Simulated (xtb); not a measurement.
## Frequency calculation, with input and output: C₄N₂NiO₂ (part 1 of 2)

The run: frequency calculation of C₄N₂NiO₂ (cis-Ni(CN)2(CO)2), SMILES N#[C][Ni]([C]#N)(<-[C-]#[O+])<-[C-]#[O+]. Method and program: GFN1-xTB (xtb 6.7.1).

The geometry was optimised with GFN1-xTB.

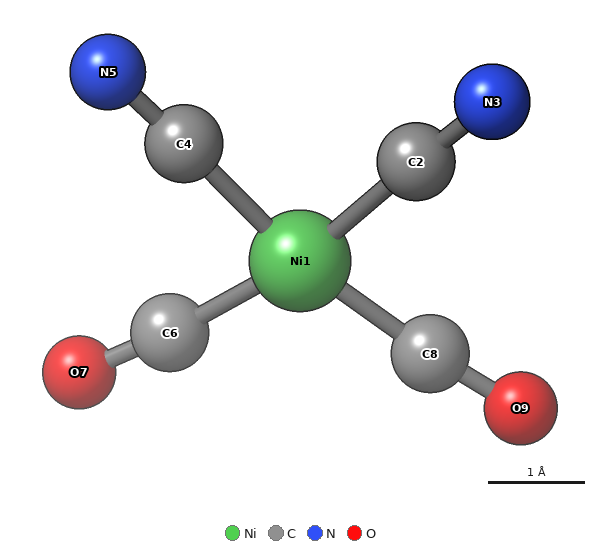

Fig. 1: The structure (ball-and-stick view, seen at a tilt; atoms are numbered from 1 in the order of the input). Sticks mark near contacts.

**Input (start.xyz)**
```
9

Ni    -0.13720    -0.13726     0.00141
C      1.68812    -0.05746    -0.03156
N      2.83874    -0.05016    -0.05457
C     -0.05756     1.68828     0.01782
N     -0.05024     2.83905     0.02983
C     -1.84207     0.11752     0.02796
O     -2.94016     0.38274     0.04173
C      0.11750    -1.84230    -0.01282
O      0.38289    -2.94040    -0.01979
```

**File input.inp**
```
$chrg 0
$spin 0
$hess
   sccacc=0.05
$end
```

Command:
```bash
xtb start.xyz --gfn 1 --hess --input input.inp > start.out 2> xtb.err
```

**Log**
```
* xtb version 6.7.1
   ID    Z sym.   atoms
    1   28 Ni     1
    2    6 C      2, 4, 6, 8
    3    7 N      3, 5
    4    8 O      7, 9

           -------------------------------------------------
          |                Calculation Setup                |
           -------------------------------------------------

          program call               : xtb start.xyz --gfn 1 --hess --input input.inp
          coordinate file            : start.xyz
          omp threads                :                     1

           -------------------------------------------------
          |                 G F N 1 - x T B                 |
           -------------------------------------------------

      * Hamiltonian:
        H0-scaling (s, p, d)           1.850000    2.250000    2.000000
        zeta-weighting                 0.000000
      * Dispersion:
        s8                             2.400000
        a1                             0.630000
        a2                             5.000000
        s9                             0.000000
      * Repulsion:
        kExp                           1.500000
        rExp                           1.000000
      * Coulomb:
        alpha                          2.000000
        third order                    atomic
        anisotropic                    false
      * Halogen bond correction:
        rad-scale                      1.300000
        damping                        0.440000

          ...................................................
          :                      SETUP                      :
          :.................................................:
          :  # basis functions                  42          :
          :  # atomic orbitals                  41          :
          :  # shells                           19          :
          :  # electrons                        48          :
          :  # halogen bonds                     0          :
          :  max. iterations                   250          :
          :  Hamiltonian                  GFN1-xTB          :
          :  restarted?                      false          :
          :  GBSA solvation                  false          :
          :  PC potential                    false          :
          :  electronic temp.          300.0000000     K    :
          :  accuracy                    1.0000000          :
          :  -> integral cutoff          0.2500000E+02      :
          :  -> integral neglect         0.1000000E-07      :
          :  -> SCF convergence          0.1000000E-05 Eh   :
          :  -> wf. convergence          0.2000000E-04 e    :
          :  Broyden damping             0.4000000          :
          :  net charge                          0          :
          :  unpaired electrons                  0          :
          ...................................................

 iter      E             dE          RMSdq      gap      omega  full diag
   1    -28.3490582 -0.283491E+02  0.109E+01    3.69       0.0  T
   2    -28.5161645 -0.167106E+00  0.586E+00    2.00       1.0  T
   3    -28.5298003 -0.136357E-01  0.376E+00    2.88       1.0  T
   4    -28.5493370 -0.195368E-01  0.107E+00    2.48       1.0  T
   5    -28.5587009 -0.936390E-02  0.109E-01    2.58       1.0  T
   6    -28.5588001 -0.991653E-04  0.375E-02    2.58       1.0  T
   7    -28.5588034 -0.326138E-05  0.171E-02    2.58       1.9  T
   8    -28.5588028  0.620061E-06  0.202E-02    2.58       1.7  T
   9    -28.5588047 -0.193964E-05  0.190E-04    2.58     175.2  T
  10    -28.5588047 -0.209976E-09  0.106E-05    2.58    3135.0  T
  11    -28.5588047 -0.255795E-12  0.423E-06    2.58    7883.3  T

   *** convergence criteria satisfied after 11 iterations ***

         #    Occupation            Energy/Eh            Energy/eV
      -------------------------------------------------------------
         1        2.0000           -0.9170218             -24.9534
       ...           ...                  ...                  ...
        18        2.0000           -0.5122873             -13.9400
        19        2.0000           -0.4902682             -13.3409
        20        2.0000           -0.4877036             -13.2711
        21        2.0000           -0.4872540             -13.2589
        22        2.0000           -0.4859687             -13.2239
        23        2.0000           -0.4857825             -13.2188
        24        2.0000           -0.4805720             -13.0770 (HOMO)
        25                         -0.3858655             -10.4999 (LUMO)
        26                         -0.3469290              -9.4404
        27                         -0.3365850              -9.1589
        28                         -0.3275660              -8.9135
        29                         -0.2886762              -7.8553
       ...                                ...                  ...
        41                          1.3837228              37.6530
      -------------------------------------------------------------
                  HL-Gap            0.0947065 Eh            2.5771 eV
             Fermi-level           -0.4332187 Eh          -11.7885 eV

 SCC (total)                   0 d,  0 h,  0 min,  0.028 sec
 SCC setup                      ...        0 min,  0.000 sec (  0.621%)
 Dispersion                     ...        0 min,  0.000 sec (  1.335%)
 classical contributions        ...        0 min,  0.000 sec (  0.094%)
 integral evaluation            ...        0 min,  0.006 sec ( 22.837%)
 iterations                     ...        0 min,  0.008 sec ( 30.284%)
 molecular gradient             ...        0 min,  0.012 sec ( 43.439%)
 printout                       ...        0 min,  0.000 sec (  1.260%)

         :::::::::::::::::::::::::::::::::::::::::::::::::::::
         ::                     SUMMARY                     ::
         :::::::::::::::::::::::::::::::::::::::::::::::::::::
         :: total energy             -28.194231119946 Eh    ::
         :: gradient norm              0.000098645678 Eh/a0 ::
         :: HOMO-LUMO gap              2.577094773880 eV    ::
         ::.................................................::
         :: SCC energy               -28.558804692900 Eh    ::
         :: -> electrostatic           0.075605772599 Eh    ::
         :: repulsion energy           0.369198841474 Eh    ::
         :: dispersion energy         -0.004625268519 Eh    ::
         :: halogen bond corr.         0.000000000000 Eh    ::
         :: add. restraining           0.000000000000 Eh    ::
         :: total charge               0.000000000000 e     ::
         :::::::::::::::::::::::::::::::::::::::::::::::::::::

           -------------------------------------------------
          |                Numerical Hessian                |
           -------------------------------------------------
step length          :   0.00500
SCC accuracy         :   0.05000
Hessian scale factor :   1.00000
frozen atoms in %    :   0.00000    0
RMS gradient         :   0.00010
estimated CPU  time      0.02 min

writing file <hessian>.

 projected vibrational frequencies (cm⁻¹)
eigval :       -0.00    -0.00    -0.00     0.00     0.00     0.00
eigval :       40.58    53.25    55.21    70.81    85.29   231.83
eigval :      234.10   287.61   346.47   373.28   379.31   388.44
eigval :      435.97   457.51   499.40   538.16   551.42  2138.45
eigval :     2175.99  2283.09  2288.58
           -------------------------------------------------
          |                Property Printout                |
           -------------------------------------------------

    * Orbital Energies and Occupations

         #    Occupation            Energy/Eh            Energy/eV
      -------------------------------------------------------------
         1        2.0000           -0.9170218             -24.9534
       ...           ...                  ...                  ...
        12        2.0000           -0.5917668             -16.1028
        13        2.0000           -0.5783993             -15.7390
        14        2.0000           -0.5569834             -15.1563
        15        2.0000           -0.5278889             -14.3646
        16        2.0000           -0.5266742             -14.3315
        17        2.0000           -0.5189060             -14.1201
        18        2.0000           -0.5122873             -13.9400
        19        2.0000           -0.4902682             -13.3409
        20        2.0000           -0.4877036             -13.2711
        21        2.0000           -0.4872540             -13.2589
        22        2.0000           -0.4859687             -13.2239
        23        2.0000           -0.4857825             -13.2188
        24        2.0000           -0.4805720             -13.0770 (HOMO)
        25                         -0.3858655             -10.4999 (LUMO)
        26                         -0.3469290              -9.4404
        27                         -0.3365850              -9.1589
        28                         -0.3275660              -8.9135
        29                         -0.2886761              -7.8553
        30                         -0.2598753              -7.0716
        31                         -0.2478596              -6.7446
        32                         -0.2359714              -6.4211
        33                         -0.2137918              -5.8176
        34                          0.0185371               0.5044
        35                          0.6926540              18.8481
       ...                                ...                  ...
        41                          1.3837229              37.6530
      -------------------------------------------------------------
                  HL-Gap            0.0947065 Eh            2.5771 eV
             Fermi-level           -0.4332187 Eh          -11.7885 eV

  Mulliken/CM5 charges         n(s)   n(p)   n(d)
     1Ni   -0.18462  0.09881   0.725  0.888  8.572
     2C     0.14923  0.21337   1.125  2.726  0.000
     3N    -0.24441 -0.37219   1.665  3.580  0.000
     4C     0.14924  0.21340   1.125  2.726  0.000
     5N    -0.24440 -0.37219   1.665  3.580  0.000
     6C     0.43738  0.41023   1.232  2.331  0.000
     7O    -0.24991 -0.30084   1.714  4.535  0.000
     8C     0.43738  0.41023   1.232  2.331  0.000
     9O    -0.24990 -0.30083   1.714  4.535  0.000

Wiberg/Mayer (AO) data.
largest (>0.10) Wiberg bond orders for each atom
```

Cost: the xtb run behind this (9 atoms in its input) needed 1.4 s on one thread of Intel Xeon at 2.5 GHz (Skylake/Cascade Lake). The host was shared, so the time is rough.
